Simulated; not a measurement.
**CuH₄NO (SMILES [NH2][Cu-][OH2+]): density, localisation and related maps**

Input file:

```
crystal:
  periodic: [false, false, false]
  atoms:
    - { symbol: "N", position_ang: [-1.09438, 1.19887, -0.55048] }
    - { symbol: Cu, position_ang: [-0.00088, -0.02065, 0.12123] }
    - { symbol: O, position_ang: [1.14907, -1.36436, 0.69997] }
    - { symbol: H, position_ang: [-0.78468, 2.16084, -0.54155] }
    - { symbol: H, position_ang: [-2.04584, 1.20408, -0.21016] }
    - { symbol: H, position_ang: [0.79987, -2.11583, 0.19244] }
    - { symbol: H, position_ang: [1.97684, -1.06295, 0.28853] }
basis:
  gaussian: { orbitals: def2-SVP }
hamiltonian:
  xc: pbe
relax:
  f_tol: 0.015
  max_steps: 40
output:
  orbitals: {}
```

Launched as:

```sh
dft run input.yaml --threads 1 --pin off --max-ram 2048MiB --backend cpu --events-out ev --progress --plain --runs-dir out
```

The fields are those of the relaxed geometry.

Computed with RKS PBE/def2-SVP.

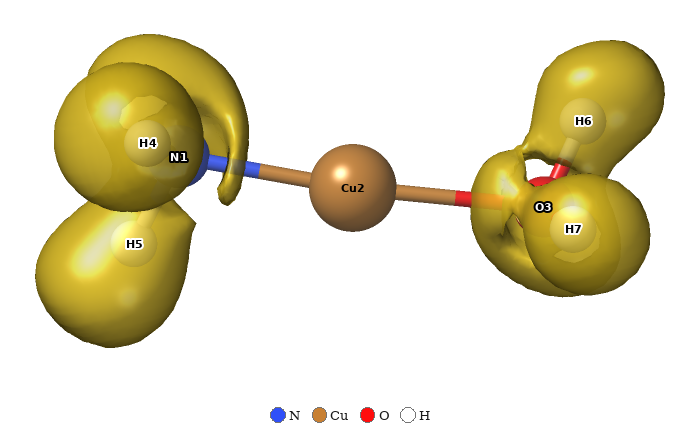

Figure 1. Isosurface of the electron localisation function at 0.8 (yellow), seen from one side. Only the valence region is drawn (cores and ρ < 0.01 e/Å³ removed).

What do the ELF domains correspond to?

The surface consists of one joined region spread over several atoms (H, N), in which their bonds and any lone pairs are merged and one joined region spread over several atoms (H, O), in which their bonds and any lone pairs are merged. Profiles from the grid: Cu–N (1.82 Å): the ELF peaks at about 0.85 in the valence shell of N, 0.6 Å from its nucleus, and is about 0.25 at the midpoint. Cu–O (1.97 Å): the ELF peaks at about 0.90 in the valence shell of O, 0.6 Å from its nucleus, and is about 0.10 at the midpoint.

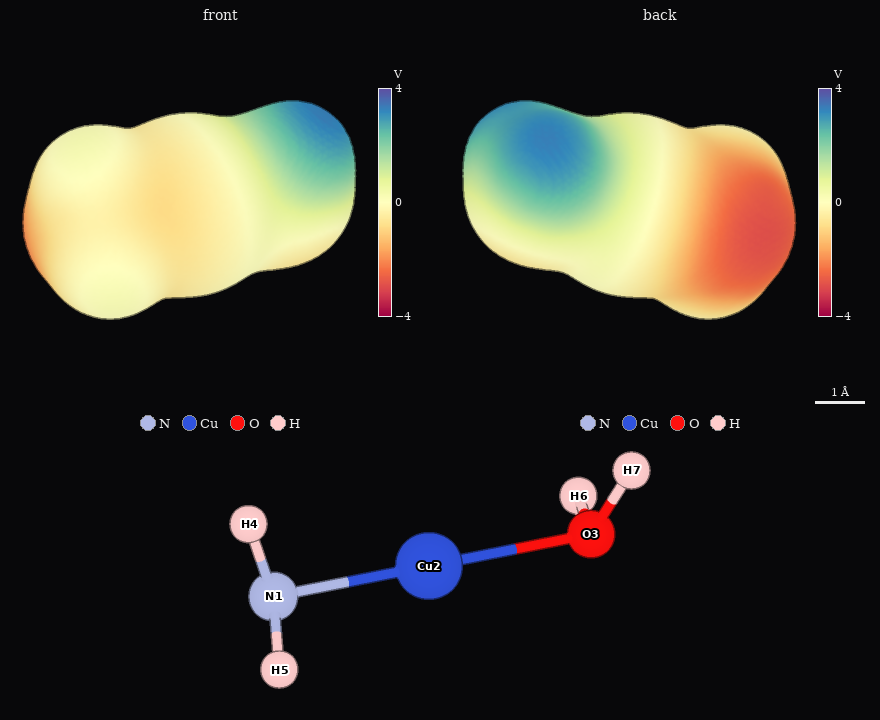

Figure 2. The electrostatic potential painted on the density surface at 0.002 e/bohr³, seen from the front and from behind; red is negative and blue positive. The bare structure is drawn below in the same view.

Describe the electrostatic potential map.

The most negative region (about −2.9 V) lies over N1, the most positive (about +3.3 V) over H6 and H7. N1 is a likely acceptor of a hydrogen bond.

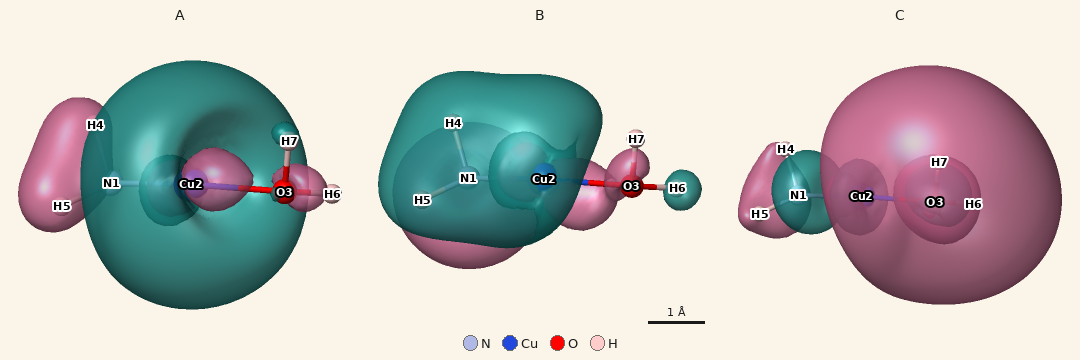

Figure 3. Three frontier orbitals at ±0.05 Å⁻³ᐟ² (teal and pink are the two phases), in no order.

Order the three orbitals by energy and name them.

A is the HOMO−1 (−4.38 eV). By Hirshfeld shares it lies mainly on Cu2 (about 85 %) and N1 (about 10 %). B is the HOMO (−3.53 eV). Its weight (Hirshfeld) is mainly on N1 (about 55 %) and Cu2 (about 35 %). C is the LUMO (−1.44 eV). Its weight (Hirshfeld) is mainly on Cu2 (about 35 %), H7 (about 20 %), H6 (about 20 %) and O3 (about 20 %).

What is the HOMO–LUMO gap?

2.09 eV between the orbital energies.

Run time: the PBE/def2-SVP relaxation behind this (7 atoms in its input) took 33 s on one thread of Arm Neoverse V1. The host was shared, and the program was a development build.
